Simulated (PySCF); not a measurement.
# C$_{8}$H$_{13}$P (SMILES C=CP=C=C(C)C(C)C): what the fields show

| atom | x (Å) | y (Å) | z (Å) |
| --- | --- | --- | --- |
| C | 4.0408 | -1.2024 | 0.8501 |
| C | 2.8623 | -0.7321 | 0.4629 |
| P | 1.9729 | 0.5465 | 1.4098 |
| C | 0.6630 | 0.7269 | 0.4370 |
| C | -0.4227 | 0.9825 | -0.2344 |
| C | -0.4577 | 2.0424 | -1.3020 |
| C | -1.7044 | 0.1947 | -0.0390 |
| C | -1.8368 | -0.3223 | 1.3902 |
| C | -1.7488 | -0.9705 | -1.0314 |
| H | 4.5258 | -0.8448 | 1.7444 |
| H | 4.5673 | -1.9603 | 0.2921 |
| H | 2.3815 | -1.0960 | -0.4367 |
| H | 0.5228 | 2.4929 | -1.4339 |
| H | -1.1667 | 2.8209 | -1.0204 |
| H | -0.7817 | 1.6155 | -2.2505 |
| H | -2.5434 | 0.8671 | -0.2523 |
| H | -1.0195 | -1.0014 | 1.6231 |
| H | -1.8062 | 0.5022 | 2.0988 |
| H | -2.7772 | -0.8549 | 1.5143 |
| H | -0.9264 | -1.6564 | -0.8387 |
| H | -2.6846 | -1.5156 | -0.9278 |
| H | -1.6707 | -0.6154 | -2.0566 |

Geometry: GFN2-xTB.

Computed with PBE0/pcSseg-1, SCF density, gas phase, non-relativistic in PySCF.

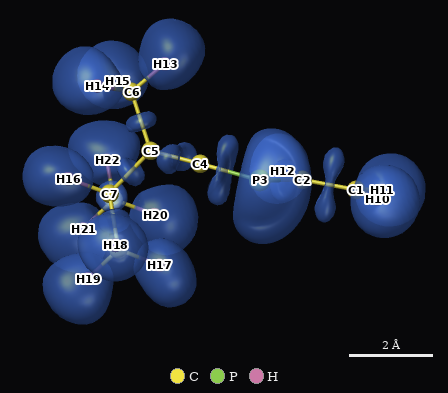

Figure 1. Isosurface of the electron localisation function at 0.85 (blue), seen at a tilt. Core shells and regions of very low density are left out.

### What do the ELF domains correspond to?

At this value the surface marks out six regions between bonded C–C atoms (shared pairs), two regions between bonded C–P atoms (shared pairs), 13 regions around hydrogen nuclei and one lobe on P, pointing away from the bonds (lone pairs).


C–C (1.30 Å): the ELF peaks at about 0.90 between the atoms: a short, multiple covalent bond. C–P (1.64 Å): the ELF peaks at about 0.90 between the atoms; a covalent bond.

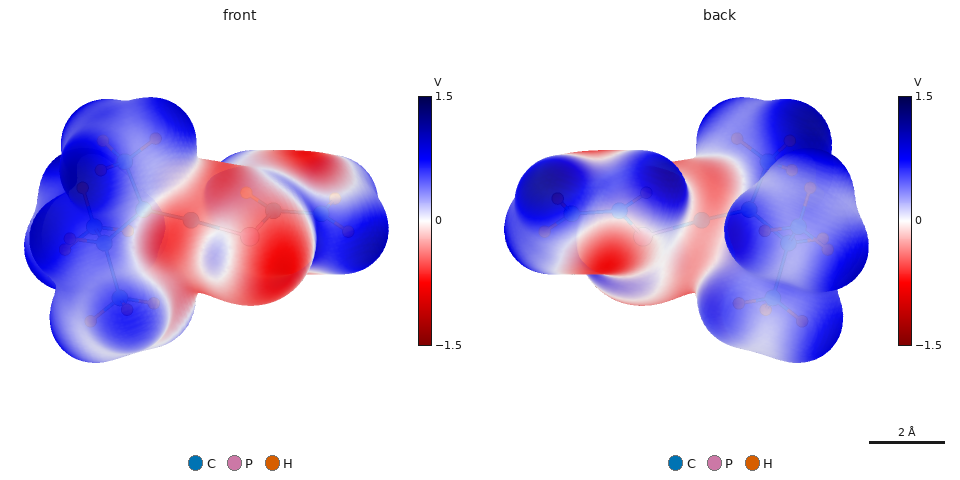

Figure 2. The molecular electrostatic potential painted on the density surface at 0.004 e/bohr³, seen from the front and from behind; red is negative and blue positive.

### Which sites attract a positive test charge, and which a negative one?

A positive charge is drawn to the negative regions and a negative charge to the positive ones. The most negative region (about −0.8 V, or −18 kcal/mol for a unit charge) lies over C1, C2 and P3, the most positive (about +1.2 V, or +28 kcal/mol for a unit charge) over H11, H14 and H15.

### What dipole moment does the calculation give?

Its dipole moment is 1.89 D.

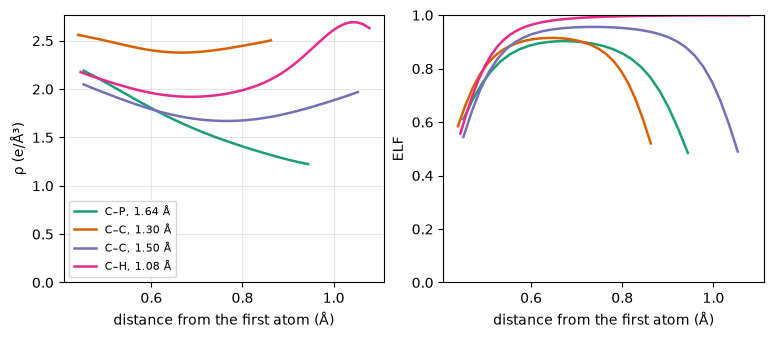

Figure 3. Total electron density and electron localisation function along straight lines between neighbouring atoms. The curves leave out the atomic cores.

### Compare the contacts.

C–P (1.64 Å): the density is about 1.4 e/Å³ at the midpoint; the ELF peaks at about 0.90 between the atoms (localised, covalent bonding).
C–C (1.30 Å): ρ at the midpoint is about 2.4 e/Å³; the ELF peaks at about 0.90 between the atoms (a short, multiple covalent bond).
C–C (1.50 Å): ρ at the midpoint is about 1.7 e/Å³; the ELF peaks at about 0.95 between the atoms: a covalent bond.
C–H (1.08 Å): ρ at the midpoint is about 2 e/Å³; the ELF climbs to about 1 towards the hydrogen, as it does in any bond to H; an ordinary covalent bond to hydrogen.

Time and hardware: the PBE0/pcSseg-1 NMR shielding run behind this (22 atoms in its input) took 88 s (wall time) on one thread of Intel Xeon Platinum 8488C, with a peak memory of 1.1 GiB. The host was shared, so the time is rough.
